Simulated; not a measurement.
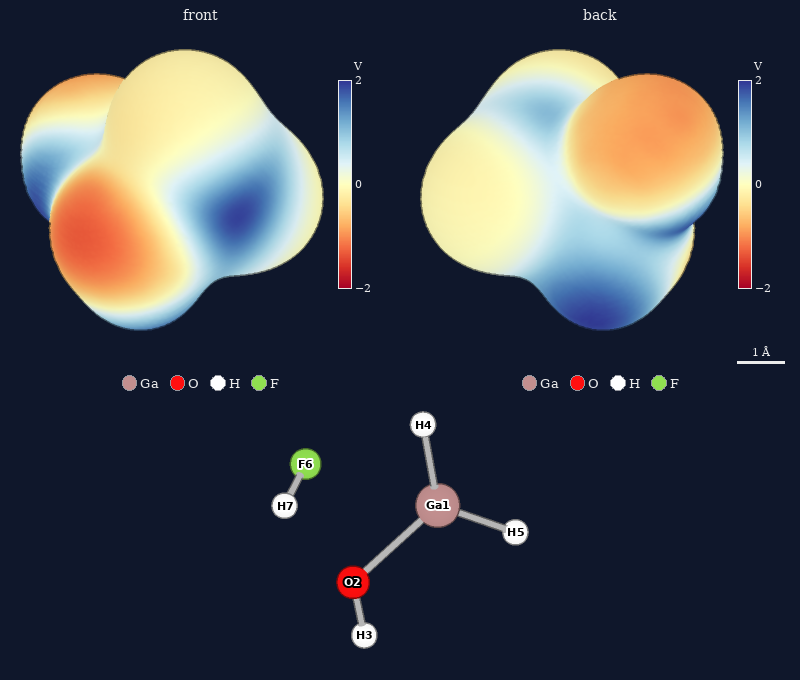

Figure 1: GaH₃O···HF. The molecular electrostatic potential painted on the density surface at 0.001 e/bohr³, seen from the front and from behind; red is negative and blue positive. The bare structure is drawn below in the same view.

All numbers below come from RKS PBE0-D4/def2-SVP.

```xyz
7

Ga   -0.0597   -0.2448   -0.0010
O    -0.0295   -0.2878    1.7969
H    -0.8959   -0.4011    2.1995
H     1.3617   -0.2324   -0.6304
H    -1.4718   -0.3227   -0.6711
F     0.0974    2.4678    0.9909
H     0.2373    1.8939    1.7054
```

### Which sites attract a positive test charge, and which a negative one?

A positive charge is drawn to the negative regions and a negative charge to the positive ones. The most negative region (about −1.3 V) lies over O2, the most positive (about +1.9 V) over Ga1 and H3. O2 is a likely acceptor of a hydrogen bond.

Run time: the PBE0-D4/def2-SVP relaxation behind this (7 atoms in its input) took 43 s (wall time) on one thread of Arm Neoverse N1, with a peak memory of 0.16 GiB. The host was shared, so the time is rough. The program was a development build.
